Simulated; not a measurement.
# Single-point calculation, with input and output: ZnSeCl (part 1 of 2)

System: ZnSeCl (slab, 3 atoms in the cell).
Method: DFT PBE+D3(BJ), scalar-relativistic, plane waves, PAW, PAW set soft_1, spin-polarised.

Figures and captions count atoms from 1; the log counts them from 0 in places.

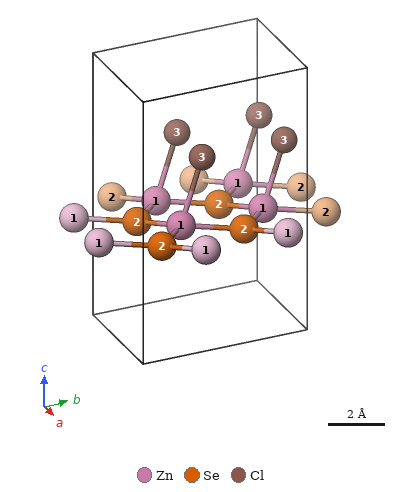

The structure (ball-and-stick view of the 2 × 2 repeat of the cell, with the vacuum cut short, seen slightly off an axis; neighbours outside the cell are drawn fainter; atoms are numbered from 1 in the order of the input). An atom can appear more than once, as a periodic image. Near neighbours in the periodic cell (some may lie outside the picture): Zn has 1 Cl at 2.62 Å and 3 Se at 2.36 Å; Se has 3 Zn at 2.36 Å; Cl has 1 Zn at 2.62 Å.

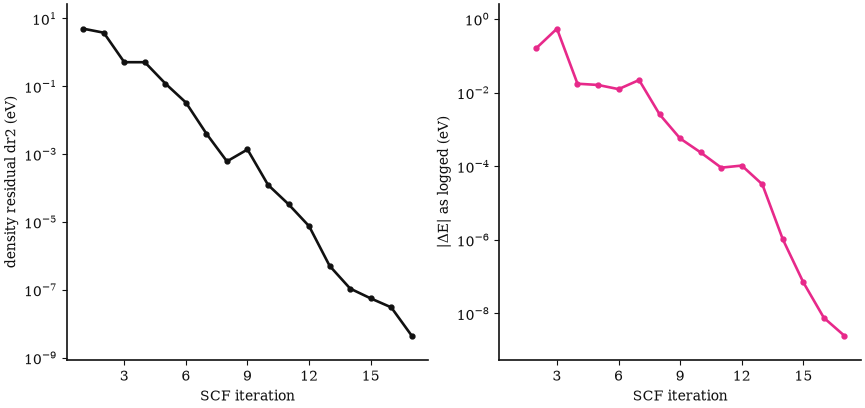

Convergence of the self-consistent field: density residual dr2 and size of the energy change against the SCF iteration. The residual comes down, with one marked jump up, by a factor of about 2, at step 9.

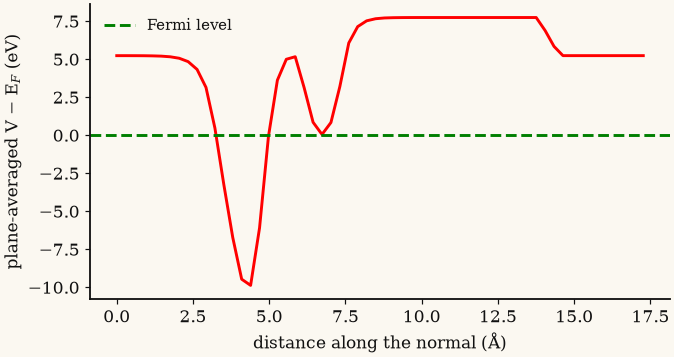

Plane average of the electrostatic potential energy of an electron across the cell, from the Fermi level. The vacuum level lies 7.74 eV above the Fermi level on the upper side and 5.23 eV on the lower.

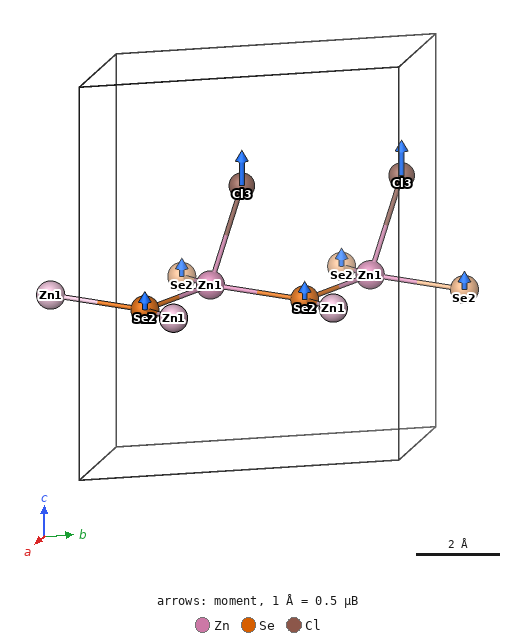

Magnetic moments of the sites as blue arrows (ball-and-stick view of the 1 × 2 repeat of the cell, with the vacuum cut short, seen slightly off an axis; neighbours outside the cell are drawn fainter; atoms are numbered from 1 in the order of the input); small moments hardly show. The run is collinear, so the axis drawn is arbitrary. Site moments: Cl3 (0.45 μB); Se2 (0.24 μB). They are counted near the atoms and needn't add up to the moment of the cell.

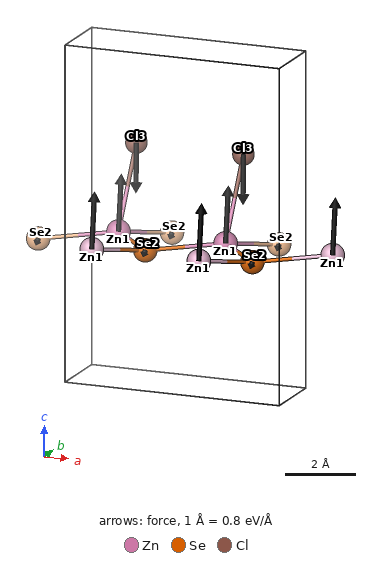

Forces on the atoms as black arrows (ball-and-stick view of the 2 × 1 repeat of the cell, with the vacuum cut short, seen slightly off an axis; neighbours outside the cell are drawn fainter; atoms are numbered from 1 in the order of the input). The largest act on Zn1 (1.34 eV/Å); Cl3 (1.18 eV/Å). The geometry is not a stationary point of this energy.

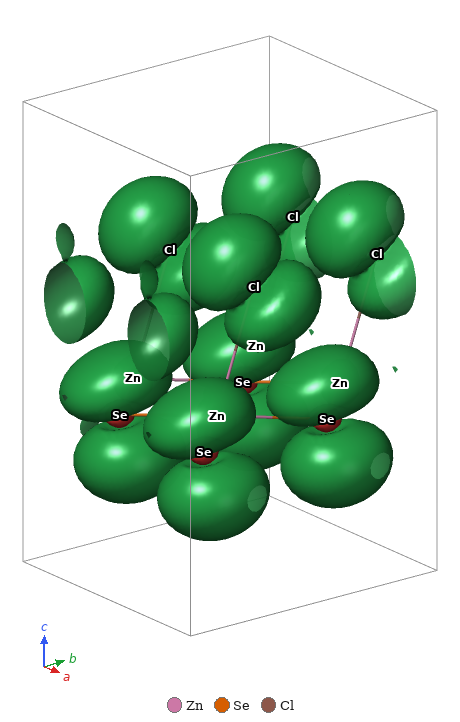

Isosurfaces of the spin density at +0.015 (green) and −0.015 e/Å³ (red), seen slightly off an axis. Sticks mark near contacts. The spin density sits on Cl: +0.4 μB in one cell of 3 atoms: a single local moment. The cell of the calculation (3 atoms) carries 1.0 μB net. Core electrons are frozen (PAW), so the fields are smoothed inside the atomic spheres.

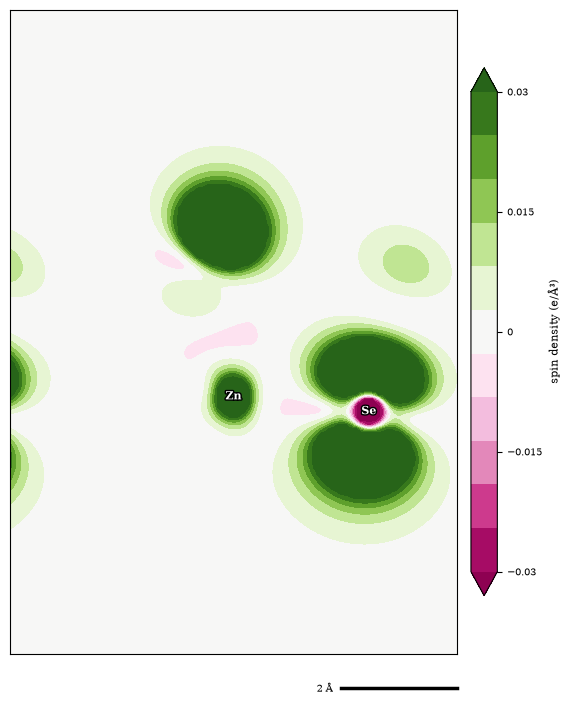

Spin density (up minus down) on the (110) plane of the calculation cell, a cut from vacuum to vacuum. Atoms in the plane: Zn and Se. The spin density sits on Cl: +0.4 μB in one cell of 3 atoms: a single local moment. The cell of the calculation (3 atoms) carries 1.0 μB net.

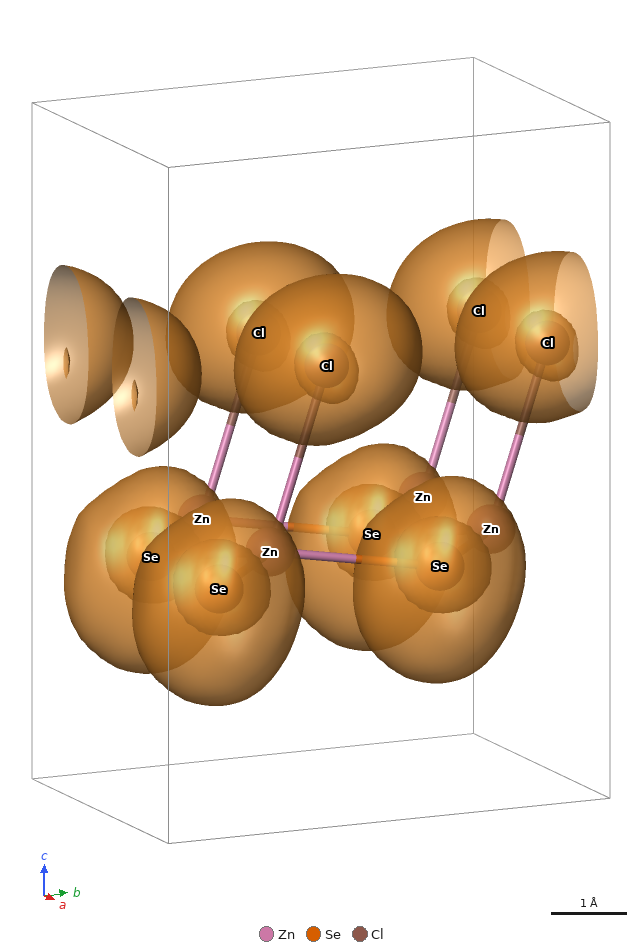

Isosurface of the electron localisation function at 0.7 (orange), seen slightly off an axis. Only the valence region is drawn (cores and ρ < 0.01 e/Å³ removed). Sticks mark near contacts. Values along the shortest contacts: Zn–Se (2.36 Å): the ELF is about 0.55 at the midpoint. Zn–Cl (2.62 Å): the ELF peaks at about 0.85 in the valence shell of Cl, 0.8 Å from its nucleus, and drops to about 0.10 between the two atoms (ionic bonding with no shared pair).

The input and output of the run follow.

Input:
```yaml
crystal:
  lattice:
    - [4.0653987105, 0.0, 0.0]
    - [-2.0326993553, 3.5207385598, 0.0]
    - [0.0, 0.0, 17.5562478029]
  atoms:
    - { symbol: Zn, position: [0.3333333333, 0.6666666667, 0.2424349355] }
    - { symbol: Se, position: [0.6666666667, 0.3333333333, 0.2278391172] }
    - { symbol: Cl, position: [0.4444444444, 0.8888888889, 0.3848343837], spin: 1.0 }
basis:
  ecutwfc: 420
kpoints:
  mp_grid: { grid: [9, 9, 1] }
hamiltonian:
  xc: pbe
  pseudopotentials: { kind: paw, paw: { folder: soft_1 } }
  dispersion: d3bj
scf:
  occupations: { method: gaussian, width: 0.05 }
output:
  forces: true
  eigenvalues: true
  populations: true
  write_density: true
  write_potential: true
  elf: true
  volumetric_format: npy
magnetization:
  spin_polarized: true
efield:
  axis: 3
  dipole_correction: true
  ramp_width: 0.04
```

Launched with:
```bash
dft run input.yaml --threads 1 --pin off --max-ram 3072MiB --backend cpu --events-out ev --progress --plain --runs-dir out
```

Output:
```
Engine: dft, aarch64-unknown-linux-gnu
Pseudopotentials: kind: paw
Pseudopotential: Zn, paw, valence charge 12, recommended cutoff 420 eV (normal), [file]
Pseudopotential: Se, paw, valence charge 16, recommended cutoff 420 eV (normal), [file]
Pseudopotential: Cl, paw, valence charge 7, recommended cutoff 420 eV (normal), [file]
Functional definition: PBE
  parameter kappa = 0.804
  parameter beta = 0.06672455060314922
  exchange = pbe_x(kappa = kappa, mu = beta*pi^2/3)
  correlation = pbe_c(beta = beta)
Crystal: 3 atoms, lattice volume = 251.286 Å³
Basis set: ecut = 420 eV, 4907 PW (Γ), exchange–correlation on 60×60×240 points (8 copies of the dense FFT grid, shifted against one another)
Bands: 22, of which v1, the nominal top of the filled ones, is band 18 counted from 1 (17 counted from 0)
Symmetry: 2 space group operations
k-points: 25 of 81 (time reversal used)
Non-local potential: Zn, projectors of the file, l = 0: 2, l = 1: 2, l = 2: 3, l = 3: 1
Non-local potential: Se, projectors of the file, l = 0: 2, l = 1: 2, l = 2: 3, l = 3: 1
Non-local potential: Cl, projectors of the file, l = 0: 2, l = 1: 2, l = 2: 1
PAW form: soft (Blöchl's): semilocal exchange-correlation on the pseudo side does not see the compensation charge
PAW one-centre angular grid: Zn, 590 points (default); XC on 64 Gauss nodes
PAW one-centre angular grid: Se, 590 points (default); XC on 64 Gauss nodes
PAW one-centre angular grid: Cl, 110 points (default); XC on 64 Gauss nodes
Initial density: superposition of atomic densities (neutral atoms: chi_scale 0, normalization atom)
Starting moments: Σ|m| = 1 μB on 1 of 3 sites
Initial wavefunctions: pseudopotential atomic-orbital guess
Functional: x = pbe(κ = 0.804, μ = 0.2195149727645171), c = pbe(β = 0.06672455060314922)
```

The PBE+D3(BJ) single point behind this (3 atoms in its input) took 50 s (wall time) on one thread of Arm Neoverse V2, with a peak memory of 0.56 GiB. The host was shared with other jobs. The program was a development build.
